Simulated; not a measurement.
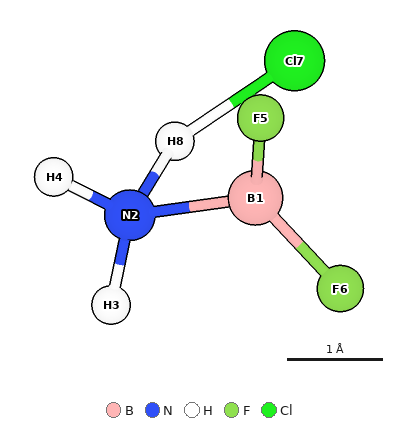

*The starting structure (ball-and-stick view, seen at a tilt; atoms are numbered from 1 in the order of the input).*

**Molecular dynamics, with input and output: BNH3ClF2 (part 1 of 5)**

- system: BNH3ClF2
- method: RKS CAM-B3LYP-D4/def2-SVP

It belongs to a series of runs on one base structure; here: dynamics from the highest image of the converged band. Figures and captions count atoms from 1; the log counts them from 0 in places.

Input file
```yaml
crystal:
  periodic: [false, false, false]
  atoms:
    - { symbol: B, position_ang: [-0.006905, 0.067143, 0.247313] }
    - { symbol: "N", position_ang: [-0.019877, 0.090777, 1.750602] }
    - { symbol: H, position_ang: [-0.800767, -0.394735, 2.191531] }
    - { symbol: H, position_ang: [0.867239, -0.144593, 2.195214] }
    - { symbol: F, position_ang: [1.158564, -0.015208, -0.356052] }
    - { symbol: F, position_ang: [-1.111765, -0.298298, -0.365218] }
    - { symbol: Cl, position_ang: [-0.31589, 2.501799, 0.572334] }
    - { symbol: H, position_ang: [-0.191102, 1.355414, 1.630379] }
basis:
  gaussian: { orbitals: def2-SVP }
hamiltonian:
  xc: cam_b3lyp
  dispersion: d4
md:
  timestep: 0.5
  n_steps: 200
  ensemble: nve
  temperature: 300.0
  initial_velocities: maxwell_boltzmann
  seed: 3084
```

Run on 4 threads of Arm Neoverse V2, 24 GiB of memory available, shared host.

Launch command:
```bash
dft run input.yaml --threads 4 --pin off --max-ram 5120MiB --backend cpu --events-out ev --progress --plain --runs-dir out
```

The program's output
```
Engine: dft, aarch64-unknown-linux-gnu
Functional definition: CAM-B3LYP
  parameter alpha = 0.19
  parameter beta = 0.46
  parameter omega = 0.33/bohr
  parameter ac = 0.81
  exchange = (1 - alpha - beta)*b88_x + beta*b88_x_sr(omega) + alpha*exact_x + beta*exact_x_lr(omega)
  correlation = (1 - ac)*vwn5_c + ac*lyp_c
939 factors; integrals over basis functions are off by at most 3.6e-4 eV
259 factors; integrals over basis functions are off by at most 6.0e-7 eV
mean field evaluation 1: about -20159.9034 eV, gradient 4.9e1 eV
mean field evaluation 2: about -20160.0433 eV, gradient 5.0e1 eV
mean field evaluation 4: about -20164.0267 eV, gradient 1.1e0 eV
mean field evaluation 8: about -20164.0777 eV, gradient 3.3e-2 eV
mean field evaluation 16: about -20164.0777 eV, gradient 3.0e-5 eV
mean field -20164.07765435 eV, -741.0161860946 hartree, gradient 3.0e-5 eV, S^2 0.000000; 0 other end points of the search recorded, 0 dependent functions left out
the calculation of the forces begins
reference -20164.07775116 eV, -741.0161896524 hartree; 25, 25 occupied and 64, 64 virtual orbitals, 939 factors
md step     0: t =     0.00 fs  T =   300.0 K  F+E_penalty+E_count = -20164.19792053 eV  E_kin = 0.232668 eV  conserved = -20163.96525253 eV  (27 SCF iters)
these checks for a lower state are left out or cut short: starts, cluster_reference, orbital_swaps, neighbouring_geometries, increment
939 factors; integrals over basis functions are off by at most 3.6e-4 eV
259 factors; integrals over basis functions are off by at most 6.0e-7 eV
mean field -20164.07366096 eV, -741.0160393402 hartree, gradient 7.9e-6 eV, S^2 0.000000; 0 other end points of the search recorded, 0 dependent functions left out
the calculation of the forces begins
reference -20164.07375780 eV, -741.0160428991 hartree; 25, 25 occupied and 64, 64 virtual orbitals, 939 factors
md step     1: t =     0.50 fs  T =   295.0 K  F+E_penalty+E_count = -20164.19396286 eV  E_kin = 0.228789 eV  conserved = -20163.96517419 eV  (32 SCF iters, 3 dispersion substeps)
[... from here on the SCF iterations and repeated set-up lines of each step are left out, up to the last step ...]
md step     2: t =     1.00 fs  T =   280.8 K  F+E_penalty+E_count = -20164.18267872 eV  E_kin = 0.217752 eV  conserved = -20163.96492640 eV  (32 SCF iters, 3 dispersion substeps)
md step     3: t =     1.50 fs  T =   262.2 K  F+E_penalty+E_count = -20164.16795154 eV  E_kin = 0.203335 eV  conserved = -20163.96461622 eV  (33 SCF iters, 3 dispersion substeps)
md step     4: t =     2.00 fs  T =   245.2 K  F+E_penalty+E_count = -20164.15457719 eV  E_kin = 0.190179 eV  conserved = -20163.96439800 eV  (32 SCF iters, 3 dispersion substeps)
md step     5: t =     2.50 fs  T =   234.1 K  F+E_penalty+E_count = -20164.14592325 eV  E_kin = 0.181546 eV  conserved = -20163.96437762 eV  (32 SCF iters, 3 dispersion substeps)
md step     6: t =     3.00 fs  T =   229.3 K  F+E_penalty+E_count = -20164.14234102 eV  E_kin = 0.177803 eV  conserved = -20163.96453833 eV  (33 SCF iters, 3 dispersion substeps)
md step     7: t =     3.50 fs  T =   227.8 K  F+E_penalty+E_count = -20164.14140458 eV  E_kin = 0.176647 eV  conserved = -20163.96475783 eV  (32 SCF iters, 3 dispersion substeps)
md step     8: t =     4.00 fs  T =   225.4 K  F+E_penalty+E_count = -20164.13973432 eV  E_kin = 0.174836 eV  conserved = -20163.96489825 eV  (33 SCF iters, 3 dispersion substeps)
md step     9: t =     4.50 fs  T =   219.5 K  F+E_penalty+E_count = -20164.13509506 eV  E_kin = 0.170206 eV  conserved = -20163.96488909 eV  (32 SCF iters, 3 dispersion substeps)
md step    10: t =     5.00 fs  T =   209.9 K  F+E_penalty+E_count = -20164.12753722 eV  E_kin = 0.162792 eV  conserved = -20163.96474474 eV  (32 SCF iters, 3 dispersion substeps)
md step    11: t =     5.50 fs  T =   199.5 K  F+E_penalty+E_count = -20164.11923262 eV  E_kin = 0.154695 eV  conserved = -20163.96453789 eV  (33 SCF iters, 3 dispersion substeps)
md step    12: t =     6.00 fs  T =   192.2 K  F+E_penalty+E_count = -20164.11338292 eV  E_kin = 0.149025 eV  conserved = -20163.96435840 eV  (33 SCF iters, 3 dispersion substeps)
md step    13: t =     6.50 fs  T =   191.5 K  F+E_penalty+E_count = -20164.11281990 eV  E_kin = 0.148538 eV  conserved = -20163.96428215 eV  (33 SCF iters, 3 dispersion substeps)
md step    14: t =     7.00 fs  T =   199.2 K  F+E_penalty+E_count = -20164.11880609 eV  E_kin = 0.154455 eV  conserved = -20163.96435126 eV  (33 SCF iters, 3 dispersion substeps)
md step    15: t =     7.50 fs  T =   213.8 K  F+E_penalty+E_count = -20164.13036834 eV  E_kin = 0.165805 eV  conserved = -20163.96456373 eV  (33 SCF iters, 3 dispersion substeps)
md step    16: t =     8.00 fs  T =   231.4 K  F+E_penalty+E_count = -20164.14434004 eV  E_kin = 0.179469 eV  conserved = -20163.96487119 eV  (28 SCF iters, 3 dispersion substeps)
md step    17: t =     8.50 fs  T =   246.2 K  F+E_penalty+E_count = -20164.15614567 eV  E_kin = 0.190961 eV  conserved = -20163.96518489 eV  (34 SCF iters, 3 dispersion substeps)
md step    18: t =     9.00 fs  T =   252.5 K  F+E_penalty+E_count = -20164.16121508 eV  E_kin = 0.195823 eV  conserved = -20163.96539222 eV  (33 SCF iters, 3 dispersion substeps)
md step    19: t =     9.50 fs  T =   246.7 K  F+E_penalty+E_count = -20164.15673716 eV  E_kin = 0.191348 eV  conserved = -20163.96538929 eV  (34 SCF iters, 3 dispersion substeps)
md step    20: t =    10.00 fs  T =   229.6 K  F+E_penalty+E_count = -20164.14321421 eV  E_kin = 0.178083 eV  conserved = -20163.96513104 eV  (33 SCF iters, 3 dispersion substeps)
md step    21: t =    10.50 fs  T =   206.8 K  F+E_penalty+E_count = -20164.12503849 eV  E_kin = 0.160355 eV  conserved = -20163.96468366 eV  (33 SCF iters, 3 dispersion substeps)
md step    22: t =    11.00 fs  T =   187.1 K  F+E_penalty+E_count = -20164.10936171 eV  E_kin = 0.145131 eV  conserved = -20163.96423055 eV  (33 SCF iters, 3 dispersion substeps)
md step    23: t =    11.50 fs  T =   179.6 K  F+E_penalty+E_count = -20164.10325079 eV  E_kin = 0.139258 eV  conserved = -20163.96399318 eV  (33 SCF iters, 3 dispersion substeps)
md step    24: t =    12.00 fs  T =   188.6 K  F+E_penalty+E_count = -20164.11035292 eV  E_kin = 0.146255 eV  conserved = -20163.96409819 eV  (26 SCF iters, 3 dispersion substeps)
md step    25: t =    12.50 fs  T =   212.2 K  F+E_penalty+E_count = -20164.12903279 eV  E_kin = 0.164543 eV  conserved = -20163.96448993 eV  (34 SCF iters, 3 dispersion substeps)
md step    26: t =    13.00 fs  T =   242.7 K  F+E_penalty+E_count = -20164.15322695 eV  E_kin = 0.188258 eV  conserved = -20163.96496921 eV  (33 SCF iters, 3 dispersion substeps)
md step    27: t =    13.50 fs  T =   270.9 K  F+E_penalty+E_count = -20164.17544834 eV  E_kin = 0.210127 eV  conserved = -20163.96532098 eV  (32 SCF iters, 3 dispersion substeps)
md step    28: t =    14.00 fs  T =   289.7 K  F+E_penalty+E_count = -20164.19007149 eV  E_kin = 0.224645 eV  conserved = -20163.96542634 eV  (33 SCF iters, 3 dispersion substeps)
md step    29: t =    14.50 fs  T =   296.5 K  F+E_penalty+E_count = -20164.19521667 eV  E_kin = 0.229924 eV  conserved = -20163.96529288 eV  (33 SCF iters, 3 dispersion substeps)
md step    30: t =    15.00 fs  T =   293.6 K  F+E_penalty+E_count = -20164.19271936 eV  E_kin = 0.227704 eV  conserved = -20163.96501574 eV  (32 SCF iters, 3 dispersion substeps)
md step    31: t =    15.50 fs  T =   286.3 K  F+E_penalty+E_count = -20164.18672040 eV  E_kin = 0.222004 eV  conserved = -20163.96471614 eV  (33 SCF iters, 3 dispersion substeps)
md step    32: t =    16.00 fs  T =   280.2 K  F+E_penalty+E_count = -20164.18180235 eV  E_kin = 0.217311 eV  conserved = -20163.96449175 eV  (34 SCF iters, 3 dispersion substeps)
md step    33: t =    16.50 fs  T =   279.9 K  F+E_penalty+E_count = -20164.18145020 eV  E_kin = 0.217059 eV  conserved = -20163.96439162 eV  (33 SCF iters, 3 dispersion substeps)
md step    34: t =    17.00 fs  T =   287.3 K  F+E_penalty+E_count = -20164.18724974 eV  E_kin = 0.222835 eV  conserved = -20163.96441468 eV  (27 SCF iters, 3 dispersion substeps)
md step    35: t =    17.50 fs  T =   302.2 K  F+E_penalty+E_count = -20164.19888067 eV  E_kin = 0.234360 eV  conserved = -20163.96452102 eV  (33 SCF iters, 3 dispersion substeps)
md step    36: t =    18.00 fs  T =   322.5 K  F+E_penalty+E_count = -20164.21473639 eV  E_kin = 0.250088 eV  conserved = -20163.96464883 eV  (34 SCF iters, 3 dispersion substeps)
md step    37: t =    18.50 fs  T =   345.8 K  F+E_penalty+E_count = -20164.23289911 eV  E_kin = 0.268165 eV  conserved = -20163.96473432 eV  (33 SCF iters, 3 dispersion substeps)
md step    38: t =    19.00 fs  T =   370.6 K  F+E_penalty+E_count = -20164.25214011 eV  E_kin = 0.287403 eV  conserved = -20163.96473704 eV  (34 SCF iters, 3 dispersion substeps)
md step    39: t =    19.50 fs  T =   396.9 K  F+E_penalty+E_count = -20164.27252845 eV  E_kin = 0.307858 eV  conserved = -20163.96467081 eV  (34 SCF iters, 3 dispersion substeps)
md step    40: t =    20.00 fs  T =   426.2 K  F+E_penalty+E_count = -20164.29518754 eV  E_kin = 0.330568 eV  conserved = -20163.96461935 eV  (33 SCF iters, 3 dispersion substeps)
md step    41: t =    20.50 fs  T =   459.4 K  F+E_penalty+E_count = -20164.32101541 eV  E_kin = 0.356313 eV  conserved = -20163.96470233 eV  (34 SCF iters, 3 dispersion substeps)
md step    42: t =    21.00 fs  T =   495.1 K  F+E_penalty+E_count = -20164.34893268 eV  E_kin = 0.383950 eV  conserved = -20163.96498287 eV  (33 SCF iters, 3 dispersion substeps)
md step    43: t =    21.50 fs  T =   528.2 K  F+E_penalty+E_count = -20164.37502974 eV  E_kin = 0.409654 eV  conserved = -20163.96537609 eV  (33 SCF iters, 3 dispersion substeps)
md step    44: t =    22.00 fs  T =   552.2 K  F+E_penalty+E_count = -20164.39391158 eV  E_kin = 0.428261 eV  conserved = -20163.96565023 eV  (32 SCF iters, 3 dispersion substeps)
md step    45: t =    22.50 fs  T =   562.9 K  F+E_penalty+E_count = -20164.40212811 eV  E_kin = 0.436564 eV  conserved = -20163.96556453 eV  (32 SCF iters, 3 dispersion substeps)
md step    46: t =    23.00 fs  T =   562.9 K  F+E_penalty+E_count = -20164.40161277 eV  E_kin = 0.436541 eV  conserved = -20163.96507175 eV  (33 SCF iters, 3 dispersion substeps)
md step    47: t =    23.50 fs  T =   561.9 K  F+E_penalty+E_count = -20164.40019198 eV  E_kin = 0.435769 eV  conserved = -20163.96442307 eV  (32 SCF iters, 3 dispersion substeps)
md step    48: t =    24.00 fs  T =   572.1 K  F+E_penalty+E_count = -20164.40776382 eV  E_kin = 0.443734 eV  conserved = -20163.96402985 eV  (32 SCF iters, 3 dispersion substeps)
md step    49: t =    24.50 fs  T =   601.0 K  F+E_penalty+E_count = -20164.43026540 eV  E_kin = 0.466122 eV  conserved = -20163.96414386 eV  (32 SCF iters, 3 dispersion substeps)
md step    50: t =    25.00 fs  T =   646.4 K  F+E_penalty+E_count = -20164.46600106 eV  E_kin = 0.501338 eV  conserved = -20163.96466261 eV  (33 SCF iters, 3 dispersion substeps)
md step    51: t =    25.50 fs  T =   698.6 K  F+E_penalty+E_count = -20164.50708109 eV  E_kin = 0.541821 eV  conserved = -20163.96525966 eV  (28 SCF iters, 3 dispersion substeps)
md step    52: t =    26.00 fs  T =   746.0 K  F+E_penalty+E_count = -20164.54420314 eV  E_kin = 0.578544 eV  conserved = -20163.96565930 eV  (33 SCF iters, 3 dispersion substeps)
md step    53: t =    26.50 fs  T =   780.2 K  F+E_penalty+E_count = -20164.57088886 eV  E_kin = 0.605118 eV  conserved = -20163.96577052 eV  (33 SCF iters, 3 dispersion substeps)
md step    54: t =    27.00 fs  T =   798.7 K  F+E_penalty+E_count = -20164.58509777 eV  E_kin = 0.619460 eV  conserved = -20163.96563802 eV  (33 SCF iters, 3 dispersion substeps)
md step    55: t =    27.50 fs  T =   803.8 K  F+E_penalty+E_count = -20164.58874407 eV  E_kin = 0.623401 eV  conserved = -20163.96534335 eV  (33 SCF iters, 3 dispersion substeps)
md step    56: t =    28.00 fs  T =   801.4 K  F+E_penalty+E_count = -20164.58650092 eV  E_kin = 0.621546 eV  conserved = -20163.96495481 eV  (33 SCF iters, 3 dispersion substeps)
md step    57: t =    28.50 fs  T =   799.6 K  F+E_penalty+E_count = -20164.58466222 eV  E_kin = 0.620124 eV  conserved = -20163.96453786 eV  (33 SCF iters, 3 dispersion substeps)
md step    58: t =    29.00 fs  T =   806.9 K  F+E_penalty+E_count = -20164.58997882 eV  E_kin = 0.625792 eV  conserved = -20163.96418715 eV  (33 SCF iters, 3 dispersion substeps)
md step    59: t =    29.50 fs  T =   830.4 K  F+E_penalty+E_count = -20164.60805241 eV  E_kin = 0.644015 eV  conserved = -20163.96403763 eV  (32 SCF iters, 3 dispersion substeps)
md step    60: t =    30.00 fs  T =   872.9 K  F+E_penalty+E_count = -20164.64120807 eV  E_kin = 0.676991 eV  conserved = -20163.96421757 eV  (33 SCF iters, 3 dispersion substeps)
md step    61: t =    30.50 fs  T =   930.7 K  F+E_penalty+E_count = -20164.68657424 eV  E_kin = 0.721812 eV  conserved = -20163.96476251 eV  (32 SCF iters, 3 dispersion substeps)
md step    62: t =    31.00 fs  T =   993.0 K  F+E_penalty+E_count = -20164.73567899 eV  E_kin = 0.770139 eV  conserved = -20163.96554009 eV  (33 SCF iters, 3 dispersion substeps)
md step    63: t =    31.50 fs  T =  1044.9 K  F+E_penalty+E_count = -20164.77663569 eV  E_kin = 0.810388 eV  conserved = -20163.96624785 eV  (31 SCF iters, 3 dispersion substeps)
md step    64: t =    32.00 fs  T =  1073.2 K  F+E_penalty+E_count = -20164.79886922 eV  E_kin = 0.832360 eV  conserved = -20163.96650930 eV  (31 SCF iters, 3 dispersion substeps)
md step    65: t =    32.50 fs  T =  1073.7 K  F+E_penalty+E_count = -20164.79880158 eV  E_kin = 0.832727 eV  conserved = -20163.96607444 eV  (31 SCF iters, 3 dispersion substeps)
md step    66: t =    33.00 fs  T =  1055.1 K  F+E_penalty+E_count = -20164.78337988 eV  E_kin = 0.818310 eV  conserved = -20163.96506955 eV  (31 SCF iters, 3 dispersion substeps)
md step    67: t =    33.50 fs  T =  1036.4 K  F+E_penalty+E_count = -20164.76786307 eV  E_kin = 0.803791 eV  conserved = -20163.96407253 eV  (31 SCF iters, 3 dispersion substeps)
md step    68: t =    34.00 fs  T =  1035.9 K  F+E_penalty+E_count = -20164.76715944 eV  E_kin = 0.803406 eV  conserved = -20163.96375370 eV  (31 SCF iters, 3 dispersion substeps)
md step    69: t =    34.50 fs  T =  1059.6 K  F+E_penalty+E_count = -20164.78610637 eV  E_kin = 0.821812 eV  conserved = -20163.96429421 eV  (28 SCF iters, 3 dispersion substeps)
md step    70: t =    35.00 fs  T =  1098.0 K  F+E_penalty+E_count = -20164.81678771 eV  E_kin = 0.851534 eV  conserved = -20163.96525364 eV  (31 SCF iters, 3 dispersion substeps)
md step    71: t =    35.50 fs  T =  1133.1 K  F+E_penalty+E_count = -20164.84478481 eV  E_kin = 0.878757 eV  conserved = -20163.96602764 eV  (31 SCF iters, 3 dispersion substeps)
md step    72: t =    36.00 fs  T =  1149.9 K  F+E_penalty+E_count = -20164.85809480 eV  E_kin = 0.891790 eV  conserved = -20163.96630431 eV  (31 SCF iters, 3 dispersion substeps)
md step    73: t =    36.50 fs  T =  1142.4 K  F+E_penalty+E_count = -20164.85212839 eV  E_kin = 0.886018 eV  conserved = -20163.96611041 eV  (31 SCF iters, 3 dispersion substeps)
md step    74: t =    37.00 fs  T =  1114.1 K  F+E_penalty+E_count = -20164.82970194 eV  E_kin = 0.864080 eV  conserved = -20163.96562148 eV  (31 SCF iters, 3 dispersion substeps)
md step    75: t =    37.50 fs  T =  1074.7 K  F+E_penalty+E_count = -20164.79851436 eV  E_kin = 0.833498 eV  conserved = -20163.96501679 eV  (32 SCF iters, 3 dispersion substeps)
md step    76: t =    38.00 fs  T =  1036.5 K  F+E_penalty+E_count = -20164.76828438 eV  E_kin = 0.803834 eV  conserved = -20163.96445033 eV  (32 SCF iters, 3 dispersion substeps)
md step    77: t =    38.50 fs  T =  1011.0 K  F+E_penalty+E_count = -20164.74815881 eV  E_kin = 0.784090 eV  conserved = -20163.96406922 eV  (32 SCF iters, 3 dispersion substeps)
md step    78: t =    39.00 fs  T =  1006.1 K  F+E_penalty+E_count = -20164.74426337 eV  E_kin = 0.780255 eV  conserved = -20163.96400884 eV  (31 SCF iters, 3 dispersion substeps)
md step    79: t =    39.50 fs  T =  1022.8 K  F+E_penalty+E_count = -20164.75755873 eV  E_kin = 0.793215 eV  conserved = -20163.96434326 eV  (32 SCF iters, 3 dispersion substeps)
md step    80: t =    40.00 fs  T =  1054.4 K  F+E_penalty+E_count = -20164.78277031 eV  E_kin = 0.817748 eV  conserved = -20163.96502261 eV  (32 SCF iters, 3 dispersion substeps)
md step    81: t =    40.50 fs  T =  1087.6 K  F+E_penalty+E_count = -20164.80930772 eV  E_kin = 0.843462 eV  conserved = -20163.96584565 eV  (31 SCF iters, 3 dispersion substeps)
md step    82: t =    41.00 fs  T =  1106.4 K  F+E_penalty+E_count = -20164.82455850 eV  E_kin = 0.858074 eV  conserved = -20163.96648494 eV  (31 SCF iters, 3 dispersion substeps)
md step    83: t =    41.50 fs  T =  1099.2 K  F+E_penalty+E_count = -20164.81906809 eV  E_kin = 0.852487 eV  conserved = -20163.96658110 eV  (31 SCF iters, 3 dispersion substeps)
md step    84: t =    42.00 fs  T =  1065.1 K  F+E_penalty+E_count = -20164.79198458 eV  E_kin = 0.826046 eV  conserved = -20163.96593864 eV  (31 SCF iters, 3 dispersion substeps)
md step    85: t =    42.50 fs  T =  1017.2 K  F+E_penalty+E_count = -20164.75367953 eV  E_kin = 0.788900 eV  conserved = -20163.96477988 eV  (31 SCF iters, 3 dispersion substeps)
md step    86: t =    43.00 fs  T =   977.6 K  F+E_penalty+E_count = -20164.72198980 eV  E_kin = 0.758211 eV  conserved = -20163.96377857 eV  (32 SCF iters, 3 dispersion substeps)
md step    87: t =    43.50 fs  T =   965.1 K  F+E_penalty+E_count = -20164.71206188 eV  E_kin = 0.748456 eV  conserved = -20163.96360600 eV  (28 SCF iters, 3 dispersion substeps)
md step    88: t =    44.00 fs  T =   982.8 K  F+E_penalty+E_count = -20164.72655124 eV  E_kin = 0.762226 eV  conserved = -20163.96432521 eV  (32 SCF iters, 3 dispersion substeps)
md step    89: t =    44.50 fs  T =  1017.7 K  F+E_penalty+E_count = -20164.75463188 eV  E_kin = 0.789263 eV  conserved = -20163.96536893 eV  (32 SCF iters, 3 dispersion substeps)
md step    90: t =    45.00 fs  T =  1049.6 K  F+E_penalty+E_count = -20164.78016739 eV  E_kin = 0.814060 eV  conserved = -20163.96610729 eV  (32 SCF iters, 3 dispersion substeps)
md step    91: t =    45.50 fs  T =  1063.6 K  F+E_penalty+E_count = -20164.79120103 eV  E_kin = 0.824922 eV  conserved = -20163.96627936 eV  (32 SCF iters, 3 dispersion substeps)
md step    92: t =    46.00 fs  T =  1055.2 K  F+E_penalty+E_count = -20164.78435200 eV  E_kin = 0.818388 eV  conserved = -20163.96596450 eV  (32 SCF iters, 3 dispersion substeps)
md step    93: t =    46.50 fs  T =  1029.8 K  F+E_penalty+E_count = -20164.76402688 eV  E_kin = 0.798658 eV  conserved = -20163.96536885 eV  (32 SCF iters, 3 dispersion substeps)
md step    94: t =    47.00 fs  T =   998.8 K  F+E_penalty+E_count = -20164.73935222 eV  E_kin = 0.774652 eV  conserved = -20163.96470051 eV  (31 SCF iters, 3 dispersion substeps)
md step    95: t =    47.50 fs  T =   975.6 K  F+E_penalty+E_count = -20164.72081626 eV  E_kin = 0.756670 eV  conserved = -20163.96414651 eV  (32 SCF iters, 3 dispersion substeps)
md step    96: t =    48.00 fs  T =   971.3 K  F+E_penalty+E_count = -20164.71715087 eV  E_kin = 0.753277 eV  conserved = -20163.96387386 eV  (32 SCF iters, 3 dispersion substeps)
md step    97: t =    48.50 fs  T =   991.1 K  F+E_penalty+E_count = -20164.73262646 eV  E_kin = 0.768634 eV  conserved = -20163.96399226 eV  (32 SCF iters, 3 dispersion substeps)
md step    98: t =    49.00 fs  T =  1032.6 K  F+E_penalty+E_count = -20164.76534655 eV  E_kin = 0.800843 eV  conserved = -20163.96450399 eV  (32 SCF iters, 3 dispersion substeps)
md step    99: t =    49.50 fs  T =  1085.7 K  F+E_penalty+E_count = -20164.80729549 eV  E_kin = 0.842017 eV  conserved = -20163.96527845 eV  (32 SCF iters, 3 dispersion substeps)
md step   100: t =    50.00 fs  T =  1135.2 K  F+E_penalty+E_count = -20164.84651204 eV  E_kin = 0.880449 eV  conserved = -20163.96606352 eV  (31 SCF iters, 3 dispersion substeps)
md step   101: t =    50.50 fs  T =  1166.5 K  F+E_penalty+E_count = -20164.87117928 eV  E_kin = 0.904653 eV  conserved = -20163.96652596 eV  (31 SCF iters, 3 dispersion substeps)
md step   102: t =    51.00 fs  T =  1171.4 K  F+E_penalty+E_count = -20164.87485477 eV  E_kin = 0.908498 eV  conserved = -20163.96635635 eV  (31 SCF iters, 3 dispersion substeps)
```

Cost: the CAM-B3LYP-D4/def2-SVP dynamics run behind this (8 atoms in its input) needed 3.1 min of wall time on 4 threads of Arm Neoverse V2. The machine was shared with other jobs. The program was a development build.
